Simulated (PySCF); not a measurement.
Single-point calculation, with input and output: GeBH$_{3}$ClF

GeBH$_{3}$ClF, SMILES F[B](Cl)[GeH3], computed with MP2/3-21G, RHF, ddCOSMO solvent water (PySCF 2.14.0).

The geometry comes from this level: PBE0-D4/def2-TZVP.

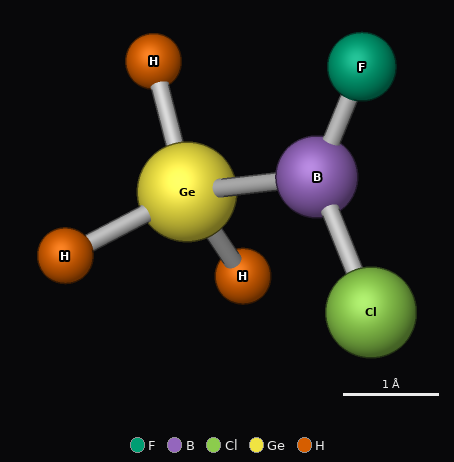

Fig. 1: The input geometry (ball-and-stick view, seen at a tilt). Sticks mark near contacts.

### The input (job.py)
```python
from pyscf import gto, mp, solvent

mol = gto.M(
    atom=[
    ('F', (1.459300, -1.647100, 0.372000)),
    ('B', (0.276900, -1.076100, 0.436100)),
    ('Cl', (-0.998600, -1.967600, 1.242900)),
    ('Ge', (-0.084700, 0.798500, -0.374700)),
    ('H', (1.173300, 1.386400, -1.030300)),
    ('H', (-0.565600, 1.746300, 0.734800)),
    ('H', (-1.199400, 0.691500, -1.426500)),
],
    verbose=3,
    max_memory=1860,
    basis='3-21g',
    spin=0,
)

myscf = mol.RHF()
myscf = myscf.ddCOSMO()
myscf.with_solvent.eps = 78.3553  # water
myscf.kernel()

pt = mp.MP2(myscf, frozen=16).run()
e_final = pt.e_tot
print('E(%s) = %.9f' % ('MP2', e_final))
```

Run as:
```bash
OMP_NUM_THREADS=1 python job.py
```

### Log
```
converged SCF energy = -2647.90422294782
E(RMP2) = -2648.17518521041  E_corr = -0.270962262594361
E(SCS-RMP2) = -2648.17524575103  E_corr = -0.271022803207785
E(MP2) = -2648.175185210
```

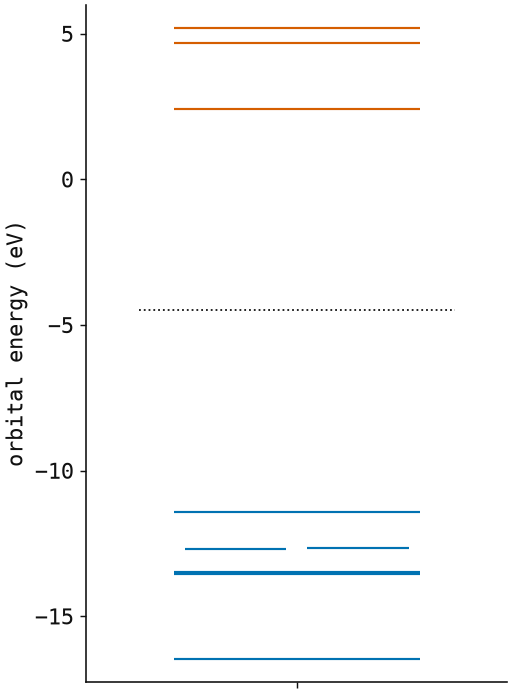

Fig. 2: Orbital energies near the frontier (SCF reference); the dotted line parts filled from empty levels, and levels within 0.02 eV of each other stand side by side. Highest filled −11.41 eV, lowest empty 2.42 eV, 13.83 eV apart.

### Results in brief

| quantity | value |
| --- | --- |
| outcome | converged |
| total energy | −2648.175185 hartree |
| SCF energy | −2647.904223 hartree |
| correlation energy | −0.270962 hartree |
| solvation energy | −0.006271 hartree |
| basis functions | 59 |
| HOMO of the SCF reference | −11.41 eV |
| LUMO of the SCF reference | 2.42 eV |
| hardware | 1 thread of Intel Xeon @ 2.50GHz (Skylake/Cascade Lake), 189 GiB of memory available, shared host |
| wall time | 17 s |
| peak memory | 0.24 GiB |
